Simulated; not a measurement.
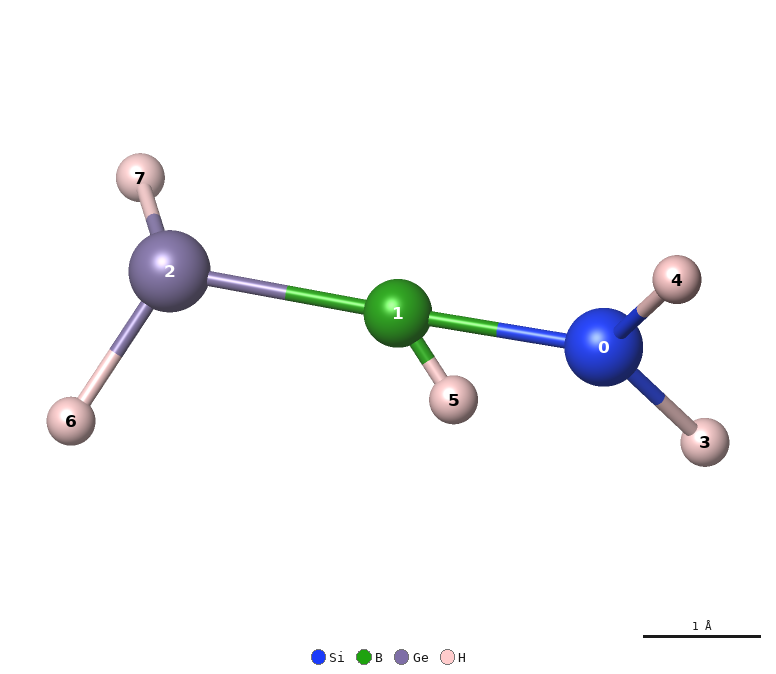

The structure as it stands in the input. Atoms are numbered from 0, in the order of the input.

Input file:

```yaml
crystal:
  periodic: [false, false, false]
  atoms:
    - {symbol: Si, position_ang: [-1.127346, 1.306136, -1.297847]}
    - {symbol: B, position_ang: [-0.198798, 0.146861, -0.229287]}
    - {symbol: Ge, position_ang: [0.868563, -1.054552, 0.992384]}
    - {symbol: H, position_ang: [-1.922128, 0.830495, -2.450518]}
    - {symbol: H, position_ang: [-1.127807, 2.762072, -1.040366]}
    - {symbol: H, position_ang: [-0.246396, 0.208957, -1.106735]}
    - {symbol: H, position_ang: [1.963807, -1.838825, 0.251326]}
    - {symbol: H, position_ang: [-0.002703, -2.049172, 1.776810]}
basis:
  gaussian: {orbitals: def2-SVP}
hamiltonian: {xc: pbe, dispersion: d4}
relax: {f_tol: 0.03, max_steps: 250}
```

It was started with:

```sh
dft run in.yaml --threads 2 --pin off --events-out ev --progress --plain --max-ram 4352MiB
```

Result (its end):

```
mean field -65127.34802605 eV, -2393.3858950553 hartree, gradient 1.4e-5 eV, S^2 0.000000; 1 other end points of the search recorded, 0 dependent functions left out
the calculation of the forces begins
reference -65127.34806206 eV, -2393.3858963787 hartree; 28, 28 occupied and 61, 61 virtual orbitals, 991 factors
Total energy: -65127.52671219 eV, -2393.3924616497 hartree
Atom 0 at    -1.097823     1.130749    -1.045164 Å, force    -0.006615     0.006639    -0.018571 eV/Å
Atom 1 at     0.022309    -0.369841    -1.266216 Å, force     0.008334    -0.007061     0.029304 eV/Å
Atom 2 at     0.549011    -0.920952     0.522988 Å, force     0.006714    -0.005671    -0.027410 eV/Å
Atom 3 at    -1.752666     1.984970    -2.103397 Å, force     0.008984    -0.009443     0.018296 eV/Å
Atom 4 at    -1.464728     1.666760     0.311767 Å, force    -0.000060     0.000016     0.006574 eV/Å
Atom 5 at     0.394979    -0.898390    -2.288487 Å, force     0.002257    -0.006328    -0.005092 eV/Å
Atom 6 at     1.508404    -2.072839     0.954490 Å, force    -0.011271     0.013386    -0.008353 eV/Å
Atom 7 at     0.047706    -0.208486     1.809786 Å, force    -0.008343     0.008462     0.005253 eV/Å
Dipole moment:    -0.045562     0.074150     0.196787 e Å
```

Run time: the run behind this (8 atoms in its input) needed 26 s on 2 threads of Arm Neoverse V2. The host was shared with other jobs. The program was a development build.
